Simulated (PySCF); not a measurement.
C5H5O2S (SMILES [O][C@H](O)c1ccsc1) (doublet)

```
atom    x (Å)    y (Å)    z (Å)
   O  -2.2063   1.1463   0.0957
   C  -1.5228   0.1148  -0.2127
   O  -1.9380  -1.1148   0.3239
   C   0.0129   0.2351  -0.0784
   C   0.8900  -0.8758  -0.1515
   C   2.1784  -0.5078   0.0439
   S   2.3396   1.1925   0.2910
   C   0.6500   1.4181   0.1265
   H  -1.5364  -0.0485  -1.3405
   H  -2.6853  -0.9400   0.9109
   H   0.5513  -1.8823  -0.3097
   H   3.0525  -1.1271   0.0659
   H   0.2097   2.3900   0.2172
```

Geometry: GFN2-xTB.

Method: PySCF 2.14.0, density-fitted response routines, UKS B3LYP, pcH-1 on C H O S, non-relativistic, mean-field spin-orbit, GIAO.

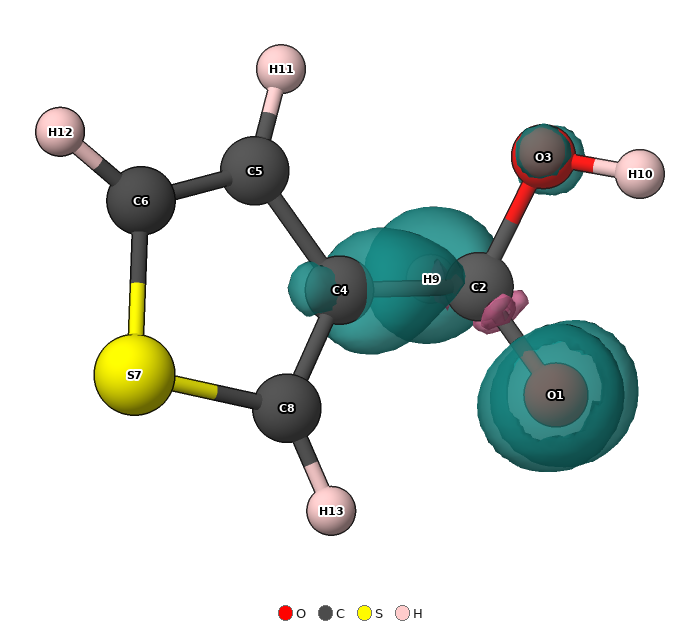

Figure 1. Isosurfaces of the spin density at +0.04 (teal) and −0.04 e/Å³ (pink), seen at a tilt.

> Where is the unpaired spin?

The unpaired spin (1 electron) lies mostly on O1 (about 0.6), H9 (about 0.1), C4 (about 0.1) and C2 (about 0.1), in electrons by Hirshfeld's partition.

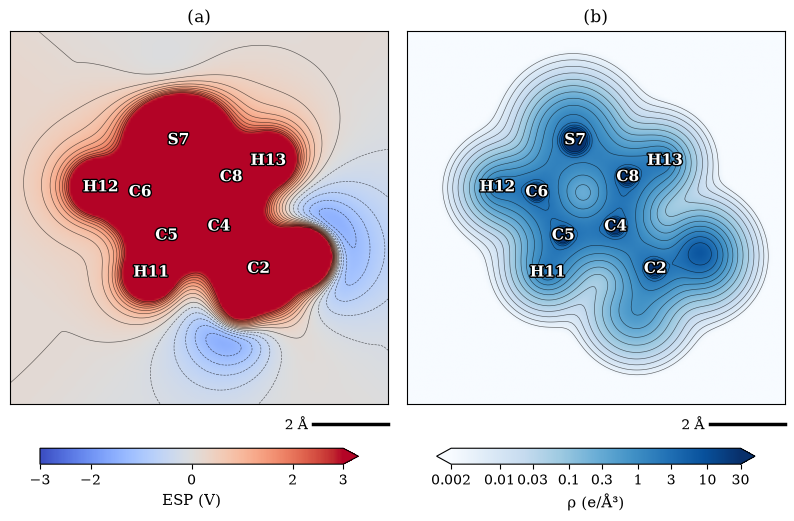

Figure 2. (a) electrostatic potential; (b) total electron density on the plane of atoms C4, C5 and C6.

> Interpret the plot.

- The section cuts through C, S and H sites.
- C–C (1.35 Å): the density is about 2.2 e/Å³ at the midpoint.
- C–S (1.71 Å): ρ at the midpoint is about 1.5 e/Å³.
- C–C (1.42 Å): ρ at the midpoint is about 2 e/Å³.
- C–C (1.55 Å): the density is about 1.6 e/Å³ at the midpoint.
- In this plane, outside the dense part of the molecule, the potential is most negative (−1.5 V) near O3, which lies off the plane.

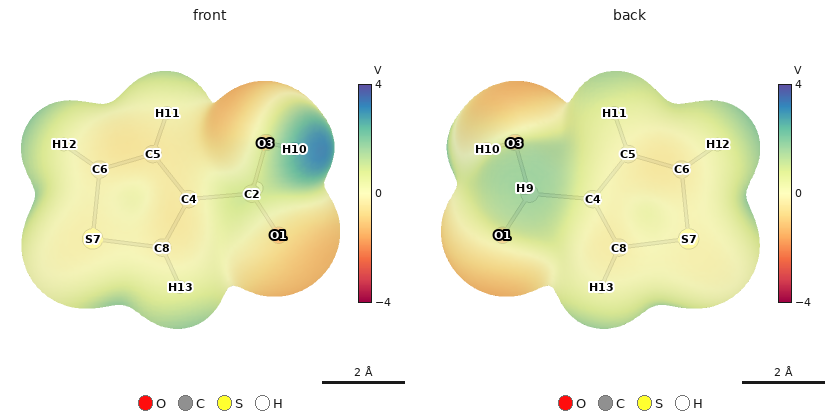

Figure 3. The molecular electrostatic potential painted on the density surface at 0.004 e/bohr³, seen from the front and from behind; the colour scale runs from red (negative) to blue (positive).

> Which sites attract a positive test charge, and which a negative one?

A positive charge is drawn to the negative regions and a negative charge to the positive ones. The most negative region (about −1.4 V, or −32 kcal/mol for a unit charge) lies over O1 and O3, the most positive (about +3.1 V, or +71 kcal/mol for a unit charge) over H10.

The PySCF run behind this (13 atoms in its input) took 77 s of wall time on one thread of Arm Neoverse V2, with a peak memory of 1 GiB. The host was shared, so the time is rough.
